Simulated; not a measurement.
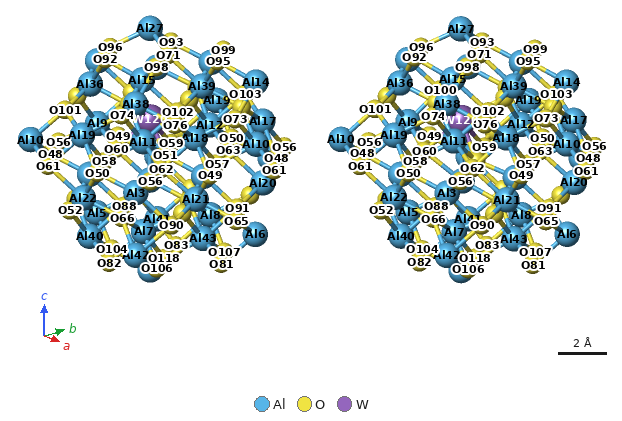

Two geometries of a defect cell of composition Al47O72W (cell charge −1), drawn at one scale. One is the start of a relaxation, the other its converged end. Style: ball-and-stick. Shown: the atoms within 5.8 Å of the atom that moves most (axes of the cell of the calculation (origin shifted)), slightly off an axis.

Method: DFT, PBEsol, PAW, plane waves. Settings: plane-wave cutoff 420 eV; k-point mesh 1 × 1 × 1; mesh shifted by (0.25, 0.25, 0.25); collinear spin; atoms relaxed in a fixed cell; force threshold 0.03 eV/Å; at most 80 steps.

Which geometry has the lower energy?

The right one is the relaxed one. The energy falls by 4.886 eV per cell of the calculation in 8 geometry steps. The largest force component goes from 5.7 to 0.03 eV/Å. The atom that moves furthest is an O atom (0.26 Å along [2 −1 −3]). Largest moves by element: O 0.26 Å, Al 0.09 Å, W 0.06 Å. The cell doesn't change. Some distances before and after: O–W 1.881 → 2.116 Å, O–W 1.919 → 2.144 Å, O–W 1.908 → 2.111 Å, O–W 1.858 → 2.060 Å. Bond angles that change, for instance: O–Al–O 87.4° → 105.0°, O–Al–O 85.6° → 96.6°, Al–O–W 91.7° → 81.0°. Cost: 24 s on 1 × NVIDIA GB300 Max-Q with 8 threads of Arm Neoverse-V2, peak memory 2.3 GiB.

Limits of the set-up: the cell is charged, on a uniform background, and energies carry no finite-size correction.
